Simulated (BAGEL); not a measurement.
**C2H4BFN− (SMILES [BH3-]C(F)C#N) at 3 levels**

We compute a comparison of 3 runs (HF/STO-3G, HF/6-31G*, HF/cc-pVDZ) of C2H4BFN−. 

Program for the calculation: BAGEL 1.2.2.

## (1) The structure to begin with

The species is C2H4BFN− (9 atoms), meant as a singlet with charge -1. As SMILES, `[BH3-]C(F)C#N`. The C2–H9 distance was set to 1.977 Å, away from the relaxed value. At this shape a bond of the SMILES string is far longer than usual.

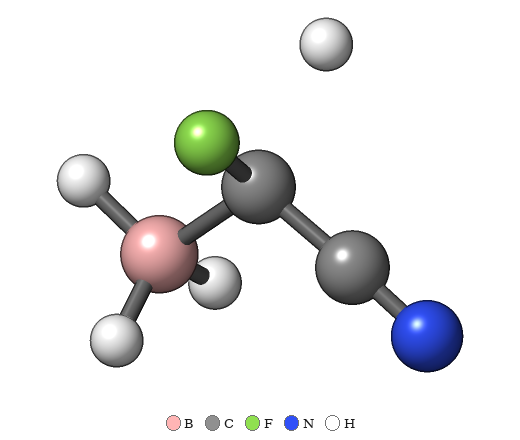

Viewed from a chosen angle; boron pink, carbon grey, fluorine green, nitrogen blue, hydrogen white.

## (2) The energy at HF/STO-3G (density fitting with qzvpp-jkfit) (run 1)

The input, hf.json:

```json
{ "bagel": [

{
  "title": "molecule",
  "basis": "sto-3g",
  "df_basis": "qzvpp-jkfit",
  "angstrom": true,
  "geometry": [
    { "atom": "B", "xyz": [      -0.309959,      -0.904625,      -1.198622 ] },
    { "atom": "C", "xyz": [       0.627601,       0.251605,      -0.406002 ] },
    { "atom": "F", "xyz": [       2.020221,       0.023035,      -0.511692 ] },
    { "atom": "C", "xyz": [       0.324301,       1.545905,      -0.905292 ] },
    { "atom": "N", "xyz": [       0.033301,       2.574305,      -1.337262 ] },
    { "atom": "H", "xyz": [      -1.466579,      -0.611175,      -0.978732 ] },
    { "atom": "H", "xyz": [      -0.041589,      -1.977245,      -0.709152 ] },
    { "atom": "H", "xyz": [      -0.074109,      -0.885515,      -2.380852 ] },
    { "atom": "H", "xyz": [       0.245470,       0.192800,       1.533130 ] }
  ]
},

{ "title": "hf", "charge": -1 },

{ "title": "print", "file": "orbitals.molden", "orbitals": true }

]}
```

On the command line:

```console
$ BAGEL_NUM_THREADS=1 BAGEL hf.json > hf.out
```

The log of the run:

```text
* using 1 threads per process

  ===============================================================
  ===============================================================

  *** Geometry ***

  { "atom" : "B", "xyz" : [     -0.585738,     -1.709493,     -2.265067 ] },
  { "atom" : "C", "xyz" : [      1.185994,      0.475465,     -0.767233 ] },
  { "atom" : "F", "xyz" : [      3.817664,      0.043530,     -0.966958 ] },
  { "atom" : "C", "xyz" : [      0.612840,      2.921337,     -1.710754 ] },
  { "atom" : "N", "xyz" : [      0.062930,      4.864731,     -2.527059 ] },
  { "atom" : "H", "xyz" : [     -2.771433,     -1.154953,     -1.849535 ] },
  { "atom" : "H", "xyz" : [     -0.078592,     -3.736452,     -1.340103 ] },
  { "atom" : "H", "xyz" : [     -0.140046,     -1.673381,     -4.499158 ] },
  { "atom" : "H", "xyz" : [      0.463871,      0.364339,      2.897196 ] },

  Number of auxiliary basis functions:      451

  Since a DF basis is specified, we compute 2- and 3-index integrals:
    o Being stored without compression. Storage requirement is 0.003 GB

  Number of basis functions:       29
  Number of electrons      :       37

    * METHOD: MOLECULE                             0.13

  *** RHF ***

  === Nuclear Repulsion ===
   142.8208523041

      * DIIS with orbital gradients will be used.

  === RHF iteration (sto-3g) ===
      0       -252.79771729          0.02954094           0.01
      1       -252.86938940          0.02527867           0.01
      2       -252.97798008          0.00277723           0.01
      3       -252.98040435          0.00092655           0.01
      4       -252.98077001          0.00028984           0.01
      5       -252.98081794          0.00010650           0.01
      6       -252.98082612          0.00004191           0.01
      7       -252.98082743          0.00002088           0.01
      8       -252.98082772          0.00001158           0.01
      9       -252.98082778          0.00000416           0.01
     10       -252.98082779          0.00000161           0.01
     11       -252.98082779          0.00000064           0.01
     12       -252.98082779          0.00000022           0.01
     13       -252.98082779          0.00000011           0.01
     14       -252.98082779          0.00000007           0.01
     15       -252.98082779          0.00000004           0.01
     16       -252.98082779          0.00000002           0.01
     17       -252.98082779          0.00000001           0.01
    * SCF iteration converged.

    * Permanent dipole moment:
           (   -1.300822,    -1.182078,    -0.291084) a.u.

    * METHOD: HF                                   0.32

    * METHOD: PRINT                                0.00

  ===============================================================
```

Run time: 0.7 s. Hardware: 1 thread of Arm Neoverse V2, shared host.

## (3) The energy at HF/6-31G(d) (density fitting with qzvpp-jkfit, spherical functions) (run 2)

The input, input.json:

```json
{ "bagel": [

{
  "title": "molecule",
  "basis": "6-31gs.json",
  "df_basis": "qzvpp-jkfit",
  "angstrom": true,
  "geometry": [
    { "atom": "B", "xyz": [   -0.309959,   -0.904625,   -1.198622 ] },
    { "atom": "C", "xyz": [    0.627601,    0.251605,   -0.406002 ] },
    { "atom": "F", "xyz": [    2.020221,    0.023035,   -0.511692 ] },
    { "atom": "C", "xyz": [    0.324301,    1.545905,   -0.905292 ] },
    { "atom": "N", "xyz": [    0.033301,    2.574305,   -1.337262 ] },
    { "atom": "H", "xyz": [   -1.466579,   -0.611175,   -0.978732 ] },
    { "atom": "H", "xyz": [   -0.041589,   -1.977245,   -0.709152 ] },
    { "atom": "H", "xyz": [   -0.074109,   -0.885515,   -2.380852 ] },
    { "atom": "H", "xyz": [    0.245470,    0.192800,    1.533130 ] }
  ]
},
{
  "title": "hf",
  "charge": -1
},
{
  "title": "print",
  "file": "orbitals.molden",
  "orbitals": true
}

]}
```

The basis set 6-31G* is read from a file made from the Basis Set Exchange's data (not shown).

On the command line:

```console
$ BAGEL_NUM_THREADS=1 BAGEL input.json > input.out
```

The log of the run:

```text
* using 1 threads per process

  ===============================================================
  ===============================================================

  *** Geometry ***

  { "atom" : "B", "xyz" : [     -0.585738,     -1.709493,     -2.265067 ] },
  { "atom" : "C", "xyz" : [      1.185994,      0.475465,     -0.767233 ] },
  { "atom" : "F", "xyz" : [      3.817664,      0.043530,     -0.966958 ] },
  { "atom" : "C", "xyz" : [      0.612840,      2.921337,     -1.710754 ] },
  { "atom" : "N", "xyz" : [      0.062930,      4.864731,     -2.527059 ] },
  { "atom" : "H", "xyz" : [     -2.771433,     -1.154953,     -1.849535 ] },
  { "atom" : "H", "xyz" : [     -0.078592,     -3.736452,     -1.340103 ] },
  { "atom" : "H", "xyz" : [     -0.140046,     -1.673381,     -4.499158 ] },
  { "atom" : "H", "xyz" : [      0.463871,      0.364339,      2.897196 ] },

  Number of auxiliary basis functions:      451

  Since a DF basis is specified, we compute 2- and 3-index integrals:
    o Being stored without compression. Storage requirement is 0.022 GB

  Number of basis functions:       78
  Number of electrons      :       37

    * METHOD: MOLECULE                             0.18

  *** RHF ***

  === Nuclear Repulsion ===
   142.8208523041

      * DIIS with orbital gradients will be used.

  === RHF iteration (6-31gs.json) ===
      0       -256.20068491          0.02306242           0.04
      1       -256.35449665          0.01883309           0.04
      2       -256.47920637          0.00309110           0.04
      3       -256.48430599          0.00134213           0.06
      4       -256.48534867          0.00027490           0.04
      5       -256.48541751          0.00012901           0.04
      6       -256.48543119          0.00004992           0.04
      7       -256.48543446          0.00002263           0.04
      8       -256.48543502          0.00001426           0.04
      9       -256.48543526          0.00000837           0.04
     10       -256.48543534          0.00000425           0.04
     11       -256.48543537          0.00000157           0.04
     12       -256.48543537          0.00000085           0.04
     13       -256.48543537          0.00000033           0.04
     14       -256.48543537          0.00000018           0.06
     15       -256.48543537          0.00000011           0.04
     16       -256.48543537          0.00000005           0.04
     17       -256.48543537          0.00000003           0.04
     18       -256.48543537          0.00000002           0.04
     19       -256.48543537          0.00000001           0.04
    * SCF iteration converged.

    * Permanent dipole moment:
           (   -1.059401,    -0.898554,    -0.171075) a.u.

    * METHOD: HF                                   0.98

    * METHOD: PRINT                                0.01

  ===============================================================
```

Wall time 1.4 s (1 thread of Arm Neoverse V2, shared host); peak memory 0.099 GiB.

## (4) The energy at HF/cc-pVDZ (density fitting with qzvpp-jkfit) (run 3)

The input, input.json:

```json
{ "bagel" : [

{
  "title" : "molecule",
  "basis" : "cc-pvdz.json",
  "df_basis" : "qzvpp-jkfit",
  "angstrom" : true,
  "geometry" : [
    { "atom" : "B", "xyz" : [   -0.309959,   -0.904625,   -1.198622 ] },
    { "atom" : "C", "xyz" : [    0.627601,    0.251605,   -0.406002 ] },
    { "atom" : "F", "xyz" : [    2.020221,    0.023035,   -0.511692 ] },
    { "atom" : "C", "xyz" : [    0.324301,    1.545905,   -0.905292 ] },
    { "atom" : "N", "xyz" : [    0.033301,    2.574305,   -1.337262 ] },
    { "atom" : "H", "xyz" : [   -1.466579,   -0.611175,   -0.978732 ] },
    { "atom" : "H", "xyz" : [   -0.041589,   -1.977245,   -0.709152 ] },
    { "atom" : "H", "xyz" : [   -0.074109,   -0.885515,   -2.380852 ] },
    { "atom" : "H", "xyz" : [    0.245470,    0.192800,    1.533130 ] }
  ]
},
{
  "title" : "hf",
  "charge" : -1
},
{
  "title" : "print",
  "file" : "orbitals.molden",
  "orbitals" : true
}

]}
```

The basis set cc-pVDZ is read from a file made from the Basis Set Exchange's data (not shown).

On the command line:

```console
$ BAGEL_NUM_THREADS=1 BAGEL input.json > input.out
```

The log of the run:

```text
* using 1 threads per process

  ===============================================================
  ===============================================================

  *** Geometry ***

  { "atom" : "B", "xyz" : [     -0.585738,     -1.709493,     -2.265067 ] },
  { "atom" : "C", "xyz" : [      1.185994,      0.475465,     -0.767233 ] },
  { "atom" : "F", "xyz" : [      3.817664,      0.043530,     -0.966958 ] },
  { "atom" : "C", "xyz" : [      0.612840,      2.921337,     -1.710754 ] },
  { "atom" : "N", "xyz" : [      0.062930,      4.864731,     -2.527059 ] },
  { "atom" : "H", "xyz" : [     -2.771433,     -1.154953,     -1.849535 ] },
  { "atom" : "H", "xyz" : [     -0.078592,     -3.736452,     -1.340103 ] },
  { "atom" : "H", "xyz" : [     -0.140046,     -1.673381,     -4.499158 ] },
  { "atom" : "H", "xyz" : [      0.463871,      0.364339,      2.897196 ] },

  Number of auxiliary basis functions:      451

  Since a DF basis is specified, we compute 2- and 3-index integrals:
    o Being stored without compression. Storage requirement is 0.029 GB

  Number of basis functions:       90
  Number of electrons      :       37

    * METHOD: MOLECULE                             0.19

  *** RHF ***

  === Nuclear Repulsion ===
   142.8208523041

      * DIIS with orbital gradients will be used.

  === RHF iteration (cc-pvdz.json) ===
      0       -256.21797728          0.01774511           0.05
      1       -256.39980113          0.01319105           0.05
      2       -256.50213251          0.00279358           0.05
      3       -256.50797260          0.00122659           0.05
      4       -256.50916971          0.00024632           0.05
      5       -256.50925705          0.00010793           0.05
      6       -256.50927324          0.00004514           0.05
      7       -256.50927749          0.00002087           0.05
      8       -256.50927815          0.00001277           0.05
      9       -256.50927847          0.00000705           0.05
     10       -256.50927855          0.00000380           0.05
     11       -256.50927857          0.00000135           0.05
     12       -256.50927857          0.00000067           0.05
     13       -256.50927858          0.00000026           0.05
     14       -256.50927858          0.00000014           0.05
     15       -256.50927858          0.00000008           0.05
     16       -256.50927858          0.00000004           0.05
     17       -256.50927858          0.00000002           0.05
     18       -256.50927858          0.00000001           0.05
     19       -256.50927858          0.00000001           0.05
    * SCF iteration converged.

    * Permanent dipole moment:
           (   -1.021855,    -0.942949,    -0.122373) a.u.

    * METHOD: HF                                   1.05

    * METHOD: PRINT                                0.02

  ===============================================================
```

It took 1.5 s on 1 thread of Arm Neoverse V2, shared host; peak memory 0.11 GiB.

## (5) Overview of the runs

| run | level | energy (Eh) | HOMO energy (eV) | LUMO energy (eV) | HOMO–LUMO gap (eV) | wall time |
| --- | --- | --- | --- | --- | --- | --- |
| 1 | HF/STO-3G (density fitting with qzvpp-jkfit) | -252.980828 | -1.82 | 10.07 | 11.89 | 0.7 s |
| 2 | HF/6-31G* (density fitting with qzvpp-jkfit, spherical functions) | -256.485435 | -5.13 | 5.96 | 11.09 | 1.4 s |
| 3 | HF/cc-pVDZ (density fitting with qzvpp-jkfit) | -256.509279 | -5.25 | 5.66 | 10.91 | 1.5 s |

## (6) Results

| quantity | value |
| --- | --- |
| run 3: total energy | -256.50928 Eh |
| run 3: HOMO energy | -5.25 eV |
| run 3: LUMO energy | 5.66 eV |
| run 3: HOMO–LUMO gap (to an unbound level, set by the basis) | 10.91 eV |

What this shows: The HOMO–LUMO gap runs from 10.91 eV (HF/cc-pVDZ) to 11.89 eV (HF/STO-3G). The empty levels of an anion lie above zero and hang on the basis. In run 1 the basis is minimal, so the values are rough. All runs together took 3.7 s, the longest 1.5 s.
